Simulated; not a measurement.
# LaTe: relaxing cell and atoms and phonons

The task, for LaTe: 4 runs in a chain (relaxing cell and atoms and phonons).

Method: DFT PBEsol, scalar-relativistic, plane waves, PAW.

**1. The starting structure**

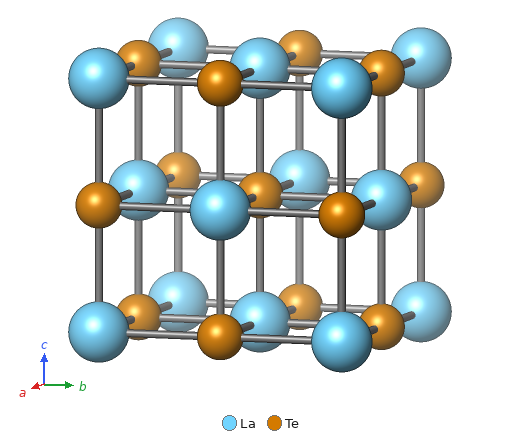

The starting structure, seen slightly off an axis (lanthanum blue, tellurium orange). Atoms on the faces are drawn again on the opposite ones. The cell drawn here is the conventional one.

As a file:

```
CELL_PARAMETERS angstrom
0.00000 3.15818 3.15818
3.15818 0.00000 3.15818
3.15818 3.15818 0.00000
ATOMIC_POSITIONS crystal
La 0.00000 0.00000 0.00000
Te 0.50000 0.50000 0.50000
```

**2. Relaxing cell and atoms: LaTe, no spin, 4.4 GPa**

input.yaml reads:

```yaml
crystal:
  lattice:
    - [0.0, 3.1581797988, 3.1581797988]
    - [3.1581797988, 0.0, 3.1581797988]
    - [3.1581797988, 3.1581797988, 0.0]
  atoms:
    - { symbol: La, position: [0.0, 0.0, 0.0] }
    - { symbol: Te, position: [0.5, 0.5, 0.5] }
scf:
  occupations: { method: fermi_dirac, width: 0.1 }
output:
  forces: true
  stress: true
  eigenvalues: true
  write_density: true
  write_potential: true
  elf: true
  volumetric_format: npy
hamiltonian:
  xc: pbesol
relax:
  f_tol: 0.005
  max_steps: 60
  cell: { stress_tol: 0.01, p_target: 4.4 }
kpoints:
  mp_grid: { grid: [12, 12, 12] }
```

Run with:

```sh
$ dft run input.yaml --threads 4 --pin off --max-ram 8192MiB --backend cpu --events-out ev --progress --plain --runs-dir out
```

Output:

```text
Warning: RAYON_NUM_THREADS=4 ignored (pool sized by the plan → 4); use --threads N
Engine: dft, x86_64-unknown-linux-gnu
Pseudopotentials: kind: paw
Pseudopotential: La, paw, valence charge 11, recommended cutoff 420 eV (normal), La.paw
Pseudopotential: Te, paw, valence charge 16, recommended cutoff 420 eV (normal), Te.paw
Functional definition: PBEsol
  exchange = pbesol_x
  correlation = pbesol_c
Crystal: 2 atoms, lattice volume = 63.000 Å³
Basis set: ecut = 420 eV, 1243 PW (Γ), exchange–correlation on 60×60×60 points (8 copies of the dense FFT grid, shifted against one another)
Bands: 18, of which v1, the nominal top of the filled ones, is band 14 counted from 1 (13 counted from 0)
Symmetry: 48 space group operations
Space group: Fm-3m (ITA 225), of the structure as read, at distance tolerance 4.0e-5 Å
k-points: 72 of 1728
Non-local potential: La, projectors of the file, l = 0: 3, l = 1: 2, l = 2: 2, l = 3: 3
Non-local potential: Te, projectors of the file, l = 0: 2, l = 1: 2, l = 2: 2, l = 3: 2
PAW form: soft (Blöchl's): semilocal exchange-correlation on the pseudo side does not see the compensation charge
PAW frozen core: La, regenerated for the run's functional, and the local potential with it (the file was generated under x = pbe(κ = 0.804, μ = 0.2195149727645171), c = pbe(β = 0.06672455060314922))
PAW frozen core: Te, regenerated for the run's functional, and the local potential with it (the file was generated under x = pbe(κ = 0.804, μ = 0.2195149727645171), c = pbe(β = 0.06672455060314922))
PAW one-centre angular grid: La, 590 points (default); XC on 64 Gauss nodes
PAW one-centre angular grid: Te, 590 points (default); XC on 64 Gauss nodes
Initial density: superposition of atomic densities (neutral atoms: chi_scale 0, normalization atom), corrected by the library's trained network
Initial wavefunctions: pseudopotential atomic-orbital guess
Functional: x = pbesol(κ = 0.804, μ = 0.12345679012345678), c = pbesol(β = 0.046)
SCF iter   1: F=—  HF=-13066.003554 eV  |F-HF|=—  |Δ(HF+E_count)|=         —  Δρ=2.14e-3  dr2=4.10e-3  ethr=1.77e-3  ⟨swp⟩=5.6  Hψ=12897  notcnv=0
automatic band count: the SCF goes on with 22 bands, as 18 were too few: the levels above may hold too much charge
preconditioner: auto → Kerker (q_TF=auto, 2.369 Å⁻¹)  [metal: Δε(μ)=0.045 eV  Ē_g=11.491 eV  σ=0.100 eV  W_gap=0.11  n_scr=14 (ndim 8)  ℏωp=18.1 eV  f_vac=0.000  D(μ)=1.21/eV (n_scr^D=8)]
SCF iter   2: F=—  HF=-13066.001246 eV  |F-HF|=—  |Δ(HF+E_count)|=   2.31e-3  Δρ=1.31e-3  dr2=1.59e-3  ethr=1.52e-5  ⟨swp⟩=2.0  Hψ=3139  notcnv=0
SCF iter   3: F=—  HF=-13066.000936 eV  |F-HF|=—  |Δ(HF+E_count)|=   3.10e-4  Δρ=3.72e-4  dr2=8.69e-5  ethr=5.88e-6  ⟨swp⟩=2.0  Hψ=2563  notcnv=0
SCF iter   4: F=—  HF=-13066.000899 eV  |F-HF|=—  |Δ(HF+E_count)|=   3.65e-5  Δρ=1.71e-4  dr2=3.37e-5  ethr=3.22e-7  ⟨swp⟩=2.0  Hψ=2516  notcnv=0
SCF iter   5: F=—  HF=-13066.000894 eV  |F-HF|=—  |Δ(HF+E_count)|=   5.75e-6  Δρ=4.62e-5  dr2=1.21e-6  ethr=1.25e-7  ⟨swp⟩=2.0  Hψ=1876  notcnv=0
SCF iter   6: F=—  HF=-13066.000894 eV  |F-HF|=—  |Δ(HF+E_count)|=   1.13e-8  Δρ=1.69e-5  dr2=2.07e-7  ethr=4.46e-9  ⟨swp⟩=2.0  Hψ=2583  notcnv=0
SCF iter   7: F=-13066.000894 eV  HF=-13066.000894 eV  |F-HF|=1.82e-9  |Δ(HF+E_count)|=   1.37e-9  Δρ=3.81e-6  dr2=7.97e-9  ethr=3.70e-10  ⟨swp⟩=9.1  Hψ=10669  notcnv=0
SCF 1 converged in 7 iterations: F = -13066.000894 eV  dr2 = 7.97e-9
relax step   1: F+E_penalty+E_count = -13066.00089371 eV  Δ(F+E_penalty+E_count) = +0.000e0 eV  max|allowed force component| = 6.916e-29 eV/Å  Δτ_max = 0.0000 Å  P = +2.393 GPa  Ω = 63.000 Å³  (7 SCF iters, dr2 threshold 1.00e-7 eV, accepted)
Crystal: 2 atoms, lattice volume = 59.377 Å³
Basis set: ecut = 420 eV, 1211 PW (Γ), exchange–correlation on 60×60×60 points (8 copies of the dense FFT grid, shifted against one another)
Bands: 22, of which v1, the nominal top of the filled ones, is band 14 counted from 1 (13 counted from 0)
Initial density: handed on by an earlier stage of this run
Initial wavefunctions: those handed on with the density
iter 1 solved again at ethr=2.15e-5 eV; its pass at ethr=3.10e-3 eV (dr2=5.81e-3 eV) is discarded
SCF iter   1: F=—  HF=-13065.897405 eV  |F-HF|=—  |Δ(HF+E_count)|=         —  Δρ=2.18e-3  dr2=6.08e-3  ethr=2.15e-5  ⟨swp⟩=2.0  Hψ=9482  notcnv=0
preconditioner: auto → Kerker (q_TF=auto, 2.392 Å⁻¹)  [metal: Δε(μ)=0.059 eV  Ē_g=11.596 eV  σ=0.100 eV  W_gap=0.15  n_scr=14 (ndim 8)  ℏωp=18.7 eV  f_vac=0.000  D(μ)=1.12/eV (n_scr^D=8)]
SCF iter   2: F=—  HF=-13065.895811 eV  |F-HF|=—  |Δ(HF+E_count)|=   1.59e-3  Δρ=1.30e-3  dr2=1.88e-3  ethr=2.15e-5  ⟨swp⟩=2.0  Hψ=1782  notcnv=0
SCF iter   3: F=—  HF=-13065.895160 eV  |F-HF|=—  |Δ(HF+E_count)|=   6.50e-4  Δρ=2.41e-4  dr2=4.65e-5  ethr=6.98e-6  ⟨swp⟩=2.0  Hψ=1920  notcnv=0
SCF iter   4: F=—  HF=-13065.895156 eV  |F-HF|=—  |Δ(HF+E_count)|=   4.25e-6  Δρ=8.06e-5  dr2=6.13e-6  ethr=1.72e-7  ⟨swp⟩=2.3  Hψ=2303  notcnv=0
SCF iter   5: F=—  HF=-13065.895156 eV  |F-HF|=—  |Δ(HF+E_count)|=   6.10e-7  Δρ=1.84e-5  dr2=2.57e-7  ethr=2.27e-8  ⟨swp⟩=2.4  Hψ=2165  notcnv=0
SCF iter   6: F=-13065.895156 eV  HF=-13065.895156 eV  |F-HF|=1.42e-8  |Δ(HF+E_count)|=   1.31e-8  Δρ=6.89e-6  dr2=3.11e-8  ethr=7.41e-10  ⟨swp⟩=9.7  Hψ=11092  notcnv=0
SCF 2 converged in 6 iterations: F = -13065.895156 eV  dr2 = 3.11e-8
relax step   2: F+E_penalty+E_count = -13065.89515551 eV  Δ(F+E_penalty+E_count) = +1.057e-1 eV  max|allowed force component| = 7.889e-30 eV/Å  Δτ_max = 0.0000 Å  P = +7.240 GPa  Ω = 59.377 Å³  energy of the carried Pulay correction = +3.704e-4 eV  (6 SCF iters, dr2 threshold 2.00e-7 eV, rejected (line search))
Crystal: 2 atoms, lattice volume = 61.447 Å³
iter 1 solved again at ethr=7.82e-6 eV; its pass at ethr=3.10e-3 eV (dr2=2.11e-3 eV) is discarded
SCF iter   1: F=—  HF=-13065.969679 eV  |F-HF|=—  |Δ(HF+E_count)|=         —  Δρ=1.28e-3  dr2=2.22e-3  ethr=7.82e-6  ⟨swp⟩=1.8  Hψ=9021  notcnv=0
preconditioner: auto → Kerker (q_TF=auto, 2.379 Å⁻¹)  [metal: Δε(μ)=0.043 eV  Ē_g=11.552 eV  σ=0.100 eV  W_gap=0.11  n_scr=14 (ndim 8)  ℏωp=18.3 eV  f_vac=0.000  D(μ)=1.17/eV (n_scr^D=8)]
SCF iter   2: F=—  HF=-13065.969105 eV  |F-HF|=—  |Δ(HF+E_count)|=   5.74e-4  Δρ=7.57e-4  dr2=6.70e-4  ethr=7.82e-6  ⟨swp⟩=2.0  Hψ=1801  notcnv=0
SCF iter   3: F=—  HF=-13065.968871 eV  |F-HF|=—  |Δ(HF+E_count)|=   2.34e-4  Δρ=1.54e-4  dr2=2.16e-5  ethr=2.48e-6  ⟨swp⟩=2.0  Hψ=1919  notcnv=0
SCF iter   4: F=—  HF=-13065.968871 eV  |F-HF|=—  |Δ(HF+E_count)|=   4.23e-7  Δρ=5.35e-5  dr2=2.74e-6  ethr=7.99e-8  ⟨swp⟩=2.3  Hψ=2382  notcnv=0
SCF iter   5: F=—  HF=-13065.968870 eV  |F-HF|=—  |Δ(HF+E_count)|=   3.14e-7  Δρ=1.34e-5  dr2=1.40e-7  ethr=1.01e-8  ⟨swp⟩=2.7  Hψ=2202  notcnv=0
SCF iter   6: F=—  HF=-13065.968870 eV  |F-HF|=—  |Δ(HF+E_count)|=   1.02e-8  Δρ=5.30e-6  dr2=1.88e-8  ethr=5.18e-10  ⟨swp⟩=2.6  Hψ=2577  notcnv=0
SCF iter   7: F=—  HF=-13065.968870 eV  |F-HF|=—  |Δ(HF+E_count)|=   2.68e-9  Δρ=9.39e-7  dr2=4.67e-10  ethr=6.96e-11  ⟨swp⟩=2.0  Hψ=2528  notcnv=0
SCF iter   8: F=—  HF=-13065.968870 eV  |F-HF|=—  |Δ(HF+E_count)|=  1.69e-10  Δρ=1.87e-7  dr2=2.11e-11  ethr=1.73e-12  ⟨swp⟩=2.6  Hψ=2169  notcnv=0
SCF iter   9: F=-13065.968870 eV  HF=-13065.968870 eV  |F-HF|=0.00e0  |Δ(HF+E_count)|=  9.09e-12  Δρ=2.29e-8  dr2=3.38e-13  ethr=1.00e-12  ⟨swp⟩=4.0  Hψ=6615  notcnv=0
SCF 3 converged in 9 iterations: F = -13065.968870 eV  dr2 = 3.38e-13
relax step   3: F+E_penalty+E_count = -13065.96887044 eV  Δ(F+E_penalty+E_count) = +3.202e-2 eV  max|allowed force component| = 6.179e-30 eV/Å  Δτ_max = 0.0000 Å  P = +4.289 GPa  Ω = 61.447 Å³  energy of the carried Pulay correction = +1.561e-4 eV  (9 SCF iters, accepted)
Crystal: 2 atoms, lattice volume = 61.364 Å³
iter 1 solved again at ethr=8.86e-9 eV; its pass at ethr=3.10e-3 eV (dr2=2.39e-6 eV) is discarded
SCF iter   1: F=—  HF=-13065.966626 eV  |F-HF|=—  |Δ(HF+E_count)|=         —  Δρ=5.00e-5  dr2=3.39e-6  ethr=8.86e-9  ⟨swp⟩=2.3  Hψ=8770  notcnv=0
preconditioner: auto → Kerker (q_TF=auto, 2.379 Å⁻¹)  [metal: Δε(μ)=0.046 eV  Ē_g=11.536 eV  σ=0.100 eV  W_gap=0.11  n_scr=14 (ndim 8)  ℏωp=18.4 eV  f_vac=0.000  D(μ)=1.17/eV (n_scr^D=8)]
SCF iter   2: F=—  HF=-13065.966629 eV  |F-HF|=—  |Δ(HF+E_count)|=   3.15e-6  Δρ=2.97e-5  dr2=1.04e-6  ethr=8.86e-9  ⟨swp⟩=2.0  Hψ=1826  notcnv=0
SCF iter   3: F=-13065.966628 eV  HF=-13065.966628 eV  |F-HF|=1.02e-8  |Δ(HF+E_count)|=   3.55e-7  Δρ=5.52e-6  dr2=2.69e-8  ethr=1.14e-10  ⟨swp⟩=6.9  Hψ=9236  notcnv=0
SCF 4 converged in 3 iterations: F = -13065.966628 eV  dr2 = 2.69e-8
relax step   4: F+E_penalty+E_count = -13065.96662848 eV  Δ(F+E_penalty+E_count) = +2.242e-3 eV  max|allowed force component| = 3.616e-30 eV/Å  Δτ_max = 0.0000 Å  P = +4.397 GPa  Ω = 61.364 Å³  energy of the carried Pulay correction = +1.646e-4 eV  (3 SCF iters, dr2 threshold 3.09e-8 eV, accepted)
Initial wavefunctions: pseudopotential atomic-orbital guess (no wavefunctions were taken with the density)
iter 1 solved again at ethr=1.29e-7 eV; its pass at ethr=3.10e-3 eV (dr2=3.49e-5 eV) is discarded
SCF iter   1: F=—  HF=-13065.966460 eV  |F-HF|=—  |Δ(HF+E_count)|=         —  Δρ=1.80e-5  dr2=4.68e-8  ethr=1.29e-7  ⟨swp⟩=3.3  Hψ=11978  notcnv=0
preconditioner: auto → Kerker (q_TF=auto, 2.379 Å⁻¹)  [metal: Δε(μ)=0.046 eV  Ē_g=11.537 eV  σ=0.100 eV  W_gap=0.11  n_scr=14 (ndim 8)  ℏωp=18.4 eV  f_vac=0.000  D(μ)=1.17/eV (n_scr^D=8)]
SCF iter   2: F=—  HF=-13065.966463 eV  |F-HF|=—  |Δ(HF+E_count)|=   3.44e-6  Δρ=9.79e-6  dr2=2.40e-8  ethr=1.73e-10  ⟨swp⟩=2.5  Hψ=2701  notcnv=0
SCF iter   3: F=—  HF=-13065.966463 eV  |F-HF|=—  |Δ(HF+E_count)|=   1.88e-9  Δρ=2.22e-6  dr2=2.98e-9  ethr=8.90e-11  ⟨swp⟩=2.0  Hψ=2522  notcnv=0
SCF iter   4: F=—  HF=-13065.966463 eV  |F-HF|=—  |Δ(HF+E_count)|=  3.82e-10  Δρ=5.32e-7  dr2=3.21e-10  ethr=1.10e-11  ⟨swp⟩=2.1  Hψ=1809  notcnv=0
SCF iter   5: F=—  HF=-13065.966463 eV  |F-HF|=—  |Δ(HF+E_count)|=  2.36e-11  Δρ=1.80e-7  dr2=2.92e-11  ethr=1.19e-12  ⟨swp⟩=2.5  Hψ=2136  notcnv=0
SCF iter   6: F=-13065.966463 eV  HF=-13065.966463 eV  |F-HF|=1.82e-12  |Δ(HF+E_count)|=    0.00e0  Δρ=2.80e-8  dr2=3.99e-13  ethr=1.00e-12  ⟨swp⟩=4.5  Hψ=6711  notcnv=0
SCF 5 converged in 6 iterations: F = -13065.966463 eV  dr2 = 3.99e-13
relax step   5: F+E_penalty+E_count = -13065.96646299 eV  Δ(F+E_penalty+E_count) = +1.655e-4 eV  max|allowed force component| = 8.866e-30 eV/Å  Δτ_max = 0.0000 Å  P = +4.398 GPa  Ω = 61.364 Å³  stress off target by 2.35e-3 GPa  SCF on the basis re-selected at this cell (its energy is not comparable with the rows above)  (6 SCF iters)
basis re-selected at this cell: Δ(F+E_penalty+E_count) = +1.655e-4 eV, ΔP = +0.000 GPa vs the last step (what re-selecting the basis moved, of the pressure what is left beyond the Pulay correction that the steps carried, after the strain that the cell walked since its last selection, with what the two solves' SCF thresholds leave and, on support functions, any second-order correction that the steps lacked; it is no measure of the basis error at this ecutwfc). This SCF's stress stands 2.35e-3 GPa from its target on what of the cell is left free (relax.cell.stress_tol is 1.00e-2 GPa) and its largest allowed force component is 8.87e-30 eV/Å (relax.f_tol is 5.00e-3 eV/Å): within both
SCF converged after 6 iterations
Free energy (F): -13065.966463 eV
Harris-Foulkes:  -13065.966463 eV  (|F-HF|=1.82e-12)
Internal energy: -13065.926994 eV  (E = F + TS)
E sigma→0 (E₀):  -13065.946728 eV
Entropy (-TS):   -0.039469 eV (-19.735 meV/atom)
Fermi energy:    12.474335 eV
--- Per-component energies (eV) ---
  E_band       = -250.973668
  E_kinetic    = 376.860209
  E_local      = -1536.449154  (includes V_loc(G=0)·N_el)
  E_nonlocal   = -208.808556
  E_hartree    = 909.578683
  E_xc         = -263.724554
  E_vxc        = -254.154768  (∫ρ·V_xc dr)
  E_paw        = -9915.226996  (= ΣΔE_a)
  E_vpaw       = -447.578553  (= ΣTr[D̂ρ^β])
  E_aug_tail   = -0.000190  (compensation charges beyond the density's cutoff)
  E_ewald      = -2428.700759
  E_core_change = 0.544325  (= ΣΔE_core)
  E_smearing   = -0.039469  (= −TS)
  E_closure    = 0.000000  (closes the sum)
  Σ components = -13065.966463   (vs F -13065.966463, Δ=0.00e0)
--- Forces (eV/Å), atoms counted from 1 ---
  atom   1  La     0.00000000    -0.00000000    -0.00000000
  atom   2  Te     0.00000000    -0.00000000    -0.00000000
  max |Σ_I F_I| component: 1.80e-29 eV/Å
--- Stress (GPa, compression-positive) ---
        4.397649      -0.000000       0.000000
       -0.000000       4.397649      -0.000000
        0.000000      -0.000000       4.397649
  P = ⅓ Tr σ = 4.3976 GPa (43.976 kbar)
--- Band table (eV; the first three rows and the last of 72) ---
  k-point 0: bands = ["-24.8716", "-24.8716", "-24.8427", "-24.8427", "-24.8427", "-20.6465", "-4.3169", "-4.3169", "-4.3169", "-0.0038", "10.2593", "10.2593", "10.2593", "12.4441", "12.4441", "12.4441", "13.2263", "13.2263", "13.7216", "14.2970", "14.2970", "14.2970"]
  k-point 1: bands = ["-24.8716", "-24.8716", "-24.8427", "-24.8427", "-24.8427", "-20.6441", "-4.3731", "-4.3177", "-4.3177", "0.0930", "9.9035", "10.0454", "10.0454", "12.4714", "12.5443", "12.5443", "13.4383", "13.4383", "13.8167", "14.2981", "14.3071", "14.3071"]
  k-point 2: bands = ["-24.8717", "-24.8717", "-24.8426", "-24.8425", "-24.8425", "-20.6376", "-4.5173", "-4.3199", "-4.3199", "0.3532", "9.1468", "9.5927", "9.5927", "12.5221", "12.8018", "12.8018", "13.8068", "13.8068", "13.9965", "14.3012", "14.3405", "14.3405"]
  k-point 71: bands = ["-24.8754", "-24.8715", "-24.8421", "-24.8421", "-24.8411", "-20.5929", "-4.6049", "-4.6049", "-4.5614", "0.7610", "8.3621", "9.0320", "9.0320", "13.0180", "13.0180", "14.0453", "14.0453", "14.1011", "14.1987", "14.2564", "14.8546", "14.8546"]
--- Relaxed structure (4 steps of the walk, 3 accepted, 1 SCFs on fresh bases) ---
  F+E_penalty+E_count = -13065.96646299 eV   max|allowed force component| = 8.866e-30 eV/Å   (the final SCF, on the basis selected at the relaxed cell)
  cell:  # Å, volume = 61.3640 Å³
    - [5.1272181040952204e-34, 3.1306026875258963, 3.1306026875258963]
    - [3.1306026875258963, -3.0413001781285876e-34, 3.1306026875258963]
    - [3.1306026875258963, 3.1306026875258963, 5.111295070498388e-34]
  atoms:
    - { symbol: La, position: [4.997452584366909e-47, -4.939678566050529e-47, -7.539509390287648e-47] }
    - { symbol: Te, position: [0.5, 0.5, 0.5] }
```

It took 5.1 s on 4 threads of Intel Xeon 6975P-C (Granite Rapids), shared host; peak memory 0.48 GiB.

Step by step:

```csv
step,E - E(step 1) (eV/cell),largest force component (eV/Å),pressure (GPa),volume (Å³)
1,0.0000,0.0000,2.39,63.00
2,0.1057,0.0000,7.24,59.38
3,0.0320,0.0000,4.29,61.45
4,0.0343,0.0000,4.40,61.36
5,0.0344,0.0000,4.40,61.36
```

Step 1 is the start. Step 5 repeats the geometry before it on a plane-wave basis chosen anew for that cell, so its energy need not be comparable with the rows above. Step 2 was tried and not accepted.

Lengths and angles in the start's conventional setting:

«Before» is this run's own start.

|  | before | after | change |
| --- | --- | --- | --- |
| a (Å) | 6.316 | 6.261 | -0.9 % |
| b (Å) | 6.316 | 6.261 | -0.9 % |
| c (Å) | 6.316 | 6.261 | -0.9 % |
| volume (Å³/atom) | 31.50 | 30.68 | -2.6 % |
| shortest distance (Å) | 3.158 | 3.131 | -0.9 % |
| space group (0.01 Å) | Fm-3m | Fm-3m | same |

Forces and stress were held to the start's 48 operations: a distortion of lower symmetry was not tested.

(Part 1 of 4 ends here.)
